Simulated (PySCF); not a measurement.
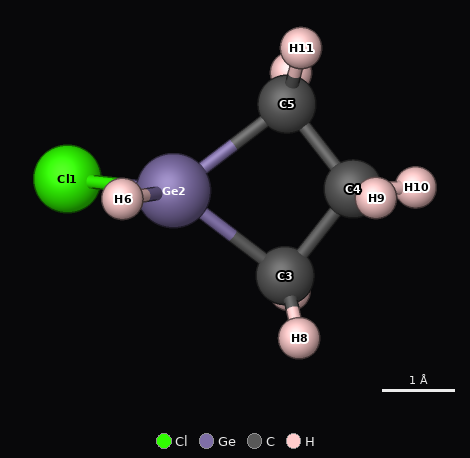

Figure 1. The structure as given in the input (ball-and-stick view, seen on its broad side; atoms are numbered from 1 in the order of the input). Sticks mark near contacts. Bond lengths as drawn: Cl–Ge 2.10 Å, C–C 1.52 to 1.59 Å, C–Ge 2.01 Å, C–H 1.06 to 1.12 Å and Ge–H 1.54 Å.

# Run report: C3H7ClGe, geometry relaxation

The run: geometry relaxation of C3H7ClGe, SMILES [Cl][GeH]1[CH2]C[CH2]1. Method and program: PBE0-D3(BJ)/def2-SVP geometry optimisation, gas phase (PySCF 2.14.0).

**The input**
```
{"job": {"xc": "PBE0", "basis": "def2-SVP", "d3": "d3bj", "grid": 1, "shake": 0.01, "kind": "geom"}, "charge": 0, "multiplicity": 1}
Cl    -0.761920     2.144100    -2.175700
Ge    -0.626330     1.203590    -0.297850
C     -0.940360    -0.780120    -0.230650
C      0.446990    -0.924820     0.528770
C      1.143140     0.377420     0.180960
H     -1.335760     2.118440     0.719080
H     -0.853140    -1.214020    -1.219670
H     -1.760130    -1.206700     0.283950
H      0.225580    -0.971150     1.624170
H      0.969160    -1.820760     0.255890
H      1.751560     0.773870     1.006500
H      1.780890     0.271870    -0.684480
```

The first line tells a small driver script what to run in PySCF; the rest is the geometry in Å.

Command:
```bash
OMP_NUM_THREADS=1 python <driver script> task.json out
```

**Log**
```
step   0  E = -2654.71481385  max force = 0.041727
step   1  E = -2654.71823316  max force = 0.020428
step   2  E = -2654.72094001  max force = 0.005700
step   3  E = -2654.72158327  max force = 0.001796
step   4  E = -2654.72178280  max force = 0.001863
step   5  E = -2654.72195488  max force = 0.001869
step   6  E = -2654.72200580  max force = 0.001152
step   7  E = -2654.72203185  max force = 0.000333
step   8  E = -2654.72203641  max force = 0.000138
optimisation converged
```

**Trajectory as extended XYZ (Å, eV, eV/Å), 9 frames, from step=0 to step=8**
```
12
Properties=species:S:1:pos:R:3:forces:R:3 step=0 energy=-72238.46957
Cl   -0.7619    2.1441   -2.1757   -0.0862   0.4899  -1.0324
Ge   -0.6263    1.2036   -0.2979    0.6020  -1.5006   1.2505
C    -0.9404   -0.7801   -0.2306    1.9542   0.8895   0.1684
C     0.4470   -0.9248    0.5288   -2.1457   0.6881   0.4821
C     1.1431    0.3774    0.1810   -0.0668   0.6383   0.6313
H    -1.3358    2.1184    0.7191    0.0204  -0.0309  -0.0145
H    -0.8531   -1.2140   -1.2197   -0.1338  -0.1190  -0.6281
H    -1.7601   -1.2067    0.2839   -1.3555  -0.5227   0.6319
H     0.2256   -0.9711    1.6242    0.2383  -0.0366  -0.4887
H     0.9692   -1.8208    0.2559    0.6004  -0.8464  -0.2165
H     1.7516    0.7739    1.0065    0.0205   0.2573  -0.1011
H     1.7809    0.2719   -0.6845    0.3522   0.0932  -0.6830
12
Properties=species:S:1:pos:R:3:forces:R:3 step=1 energy=-72238.56262
Cl   -0.9654    1.2845   -2.8728    0.1223  -0.3617   0.5385
Ge   -0.8383    0.6725   -0.7496   -0.0060   1.0504  -0.1042
C    -0.5148   -1.1275   -0.0873   -0.4427  -0.3992  -0.1576
C     0.5603   -0.5210    0.8555   -0.1074  -0.3703  -0.2959
C     0.9026    0.8393    0.1911    0.1083  -0.1954  -0.2742
H    -2.0131    1.4216   -0.0876   -0.0388  -0.0325  -0.0346
H    -0.1160   -1.7793   -0.8865    0.0791   0.0509   0.2765
H    -1.3648   -1.6383    0.4078    0.2572   0.0708  -0.1955
H     0.1227   -0.3531    1.8533    0.1043  -0.0806  -0.0164
H     1.3911   -1.2432    0.9460    0.1572   0.3322   0.2509
H     1.1366    1.6726    0.8738   -0.1327  -0.0573  -0.1344
H     1.7225    0.7479   -0.5462   -0.1007  -0.0074   0.1468
12
Properties=species:S:1:pos:R:3:forces:R:3 step=2 energy=-72238.63627
Cl   -0.9450    1.2628   -2.8461    0.0742  -0.1903   0.2107
Ge   -0.8379    0.7111   -0.7320   -0.0751   0.2931  -0.0175
C    -0.5262   -1.1289   -0.1012   -0.1201   0.0611  -0.0860
C     0.5512   -0.5336    0.8487   -0.0823  -0.1402  -0.1794
C     0.8969    0.8262    0.1865    0.0819  -0.1053  -0.0711
H    -2.0197    1.4584   -0.0806    0.0091  -0.0310  -0.0114
H    -0.1016   -1.7752   -0.8834    0.0279   0.0257   0.0004
H    -1.3699   -1.6506    0.3744    0.0713  -0.0312  -0.0091
H     0.1188   -0.3719    1.8472    0.0177  -0.0033   0.0480
H     1.4133   -1.2106    0.9660    0.0449   0.0832   0.0979
H     1.1271    1.6610    0.8611   -0.0231   0.0272   0.0134
H     1.7164    0.7273   -0.5430   -0.0263   0.0110   0.0042
12
Properties=species:S:1:pos:R:3:forces:R:3 step=3 energy=-72238.65378
Cl   -0.9271    1.2174   -2.8282    0.0336  -0.0574  -0.0459
Ge   -0.8377    0.7346   -0.7152   -0.0923   0.0136   0.0503
C    -0.5350   -1.1181   -0.1155    0.0081   0.0779   0.0045
C     0.5431   -0.5413    0.8429    0.0103  -0.0171  -0.0144
C     0.8983    0.8207    0.1916    0.0469   0.0194   0.0284
H    -2.0236    1.4769   -0.0720    0.0044   0.0130   0.0018
H    -0.1008   -1.7487   -0.9039    0.0014   0.0286  -0.0662
H    -1.3703   -1.6558    0.3507    0.0036  -0.0650   0.0331
H     0.1141   -0.3859    1.8456   -0.0156   0.0232  -0.0031
H     1.4175   -1.1988    0.9736   -0.0084  -0.0445   0.0179
H     1.1307    1.6542    0.8677    0.0119  -0.0095   0.0291
H     1.7140    0.7206   -0.5397   -0.0039   0.0176  -0.0354
12
Properties=species:S:1:pos:R:3:forces:R:3 step=4 energy=-72238.65921
Cl   -0.9182    1.1815   -2.8268    0.0178  -0.0099  -0.0902
Ge   -0.8411    0.7454   -0.7068   -0.0583  -0.0565   0.0958
C    -0.5381   -1.1103   -0.1204    0.0144   0.0390   0.0447
C     0.5413   -0.5444    0.8414    0.0478   0.0194   0.0047
C     0.8996    0.8215    0.1979    0.0078   0.0160   0.0215
H    -2.0275    1.4918   -0.0693    0.0071   0.0251  -0.0130
H    -0.1030   -1.7258   -0.9209   -0.0051   0.0331  -0.0539
H    -1.3652   -1.6633    0.3437    0.0014  -0.0480   0.0151
H     0.1129   -0.3924    1.8452   -0.0240   0.0273  -0.0144
H     1.4155   -1.2028    0.9739   -0.0201  -0.0449  -0.0056
H     1.1364    1.6503    0.8786    0.0128  -0.0171   0.0236
H     1.7107    0.7245   -0.5390   -0.0017   0.0167  -0.0282
12
Properties=species:S:1:pos:R:3:forces:R:3 step=5 energy=-72238.66389
Cl   -0.9060    1.1279   -2.8280    0.0031   0.0284  -0.0649
Ge   -0.8495    0.7542   -0.6942   -0.0136  -0.0680   0.0961
C    -0.5406   -1.1016   -0.1207   -0.0090  -0.0256   0.0639
C     0.5424   -0.5465    0.8404    0.0603   0.0261   0.0086
C     0.8989    0.8241    0.2060   -0.0161  -0.0036  -0.0161
H    -2.0329    1.5164   -0.0706    0.0005   0.0279  -0.0320
H    -0.1075   -1.6904   -0.9433   -0.0024   0.0247  -0.0188
H    -1.3528   -1.6800    0.3407    0.0062  -0.0120  -0.0129
H     0.1138   -0.3966    1.8447   -0.0175   0.0169  -0.0142
H     1.4130   -1.2113    0.9705   -0.0170  -0.0139  -0.0119
H     1.1431    1.6449    0.8941    0.0052  -0.0130   0.0072
H     1.7013    0.7348   -0.5420    0.0003   0.0120  -0.0050
12
Properties=species:S:1:pos:R:3:forces:R:3 step=6 energy=-72238.66528
Cl   -0.9010    1.1117   -2.8285   -0.0001   0.0222  -0.0213
Ge   -0.8555    0.7530   -0.6886    0.0014  -0.0347   0.0592
C    -0.5408   -1.1016   -0.1159   -0.0145  -0.0268   0.0403
C     0.5454   -0.5462    0.8410    0.0319   0.0101  -0.0005
C     0.8967    0.8253    0.2067   -0.0122  -0.0116  -0.0279
H    -2.0366    1.5278   -0.0766   -0.0033   0.0160  -0.0293
H    -0.1091   -1.6781   -0.9483    0.0017   0.0129  -0.0028
H    -1.3458   -1.6912    0.3443    0.0074   0.0014  -0.0127
H     0.1169   -0.3948    1.8451   -0.0059   0.0064  -0.0059
H     1.4143   -1.2136    0.9683   -0.0067   0.0020  -0.0034
H     1.1440    1.6434    0.8967    0.0000  -0.0048   0.0003
H     1.6948    0.7403   -0.5468    0.0002   0.0067   0.0039
12
Properties=species:S:1:pos:R:3:forces:R:3 step=7 energy=-72238.66598
Cl   -0.8981    1.1053   -2.8278   -0.0010   0.0042   0.0097
Ge   -0.8612    0.7488   -0.6846    0.0053   0.0008   0.0131
C    -0.5402   -1.1043   -0.1088   -0.0082  -0.0087   0.0050
C     0.5489   -0.5449    0.8422   -0.0010  -0.0041  -0.0058
C     0.8936    0.8258    0.2042   -0.0010  -0.0079  -0.0171
H    -2.0417    1.5347   -0.0860   -0.0049   0.0013  -0.0143
H    -0.1089   -1.6726   -0.9472    0.0023   0.0005   0.0043
H    -1.3398   -1.7013    0.3508    0.0043   0.0043  -0.0024
H     0.1217   -0.3907    1.8463    0.0040  -0.0009   0.0021
H     1.4179   -1.2124    0.9676    0.0024   0.0070   0.0037
H     1.1426    1.6438    0.8937   -0.0020   0.0023  -0.0026
H     1.6885    0.7439   -0.5530   -0.0002   0.0012   0.0044
12
Properties=species:S:1:pos:R:3:forces:R:3 step=8 energy=-72238.66611
Cl   -0.8985    1.1034   -2.8273   -0.0005  -0.0022   0.0071
Ge   -0.8632    0.7464   -0.6840    0.0025   0.0054   0.0005
C    -0.5396   -1.1058   -0.1056   -0.0009   0.0005  -0.0043
C     0.5504   -0.5436    0.8429   -0.0061  -0.0035  -0.0031
C     0.8923    0.8262    0.2020    0.0014  -0.0017  -0.0042
H    -2.0451    1.5343   -0.0909   -0.0031  -0.0024  -0.0050
H    -0.1079   -1.6734   -0.9442    0.0004  -0.0026   0.0028
H    -1.3376   -1.7039    0.3548    0.0014   0.0019   0.0027
H     0.1245   -0.3881    1.8474    0.0037  -0.0011   0.0024
H     1.4204   -1.2095    0.9685    0.0028   0.0034   0.0023
H     1.1413    1.6456    0.8900   -0.0011   0.0023  -0.0019
H     1.6864    0.7446   -0.5560   -0.0003   0.0000   0.0006
```

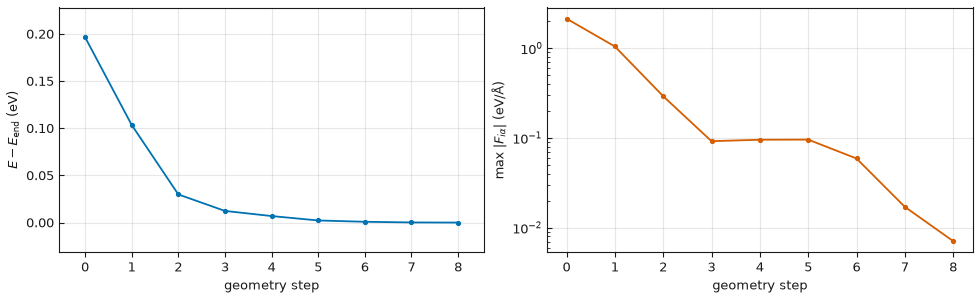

Figure 2. Progress of the relaxation, step by step (steps are counted from 0).

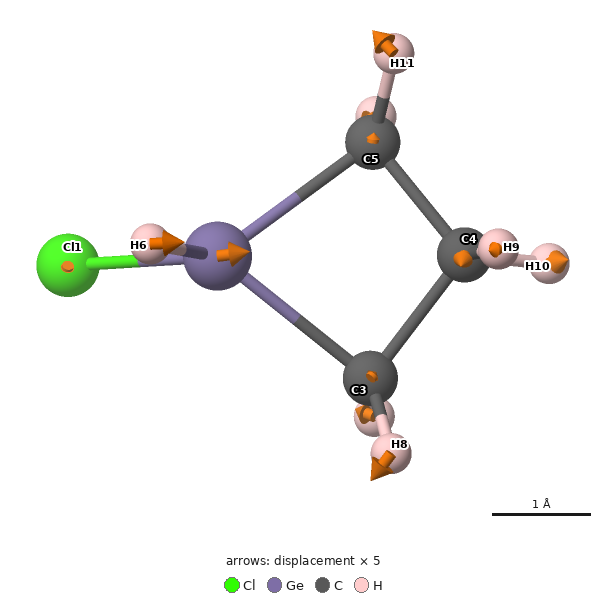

Figure 3. The starting structure with the displacements as orange arrows, magnified 5 times (ball-and-stick view, seen on its broad side). The two geometries are laid on each other by the best rigid fit. The largest moves after the best rigid fit, 0.072 Å, are those of H6 and H8. By element the largest moves are H 0.072 Å, Ge 0.068 Å, C 0.041 Å, Cl 0.019 Å. Distances before and after: Cl1–Ge2 2.105 → 2.173 Å, Ge2–C3 2.010 → 1.967 Å, C3–H8 1.058 → 1.098 Å, C3–C4 1.588 → 1.550 Å. Among the angles that change: C4–C5–H11 113.0° → 116.7°, C4–C3–H7 109.2° → 112.2°, Ge2–C5–C4 90.2° → 87.3°. Over 8 geometry steps the energy falls by 0.197 eV. Largest force component: 2.1 eV/Å at the start, 0.0071 eV/Å at the end. (Atoms are counted from 1 in the order of the input.)

**Summary**

```tsv
quantity	value
outcome	converged
total energy	−2654.722036 hartree
dipole moment	2.30 D
point group	Cs
hardware	1 CPU thread, shared host
wall time	66 s
peak memory	0.51 GiB
```

Hardware used: one thread of Arm Neoverse V1. The machine was shared with other jobs.
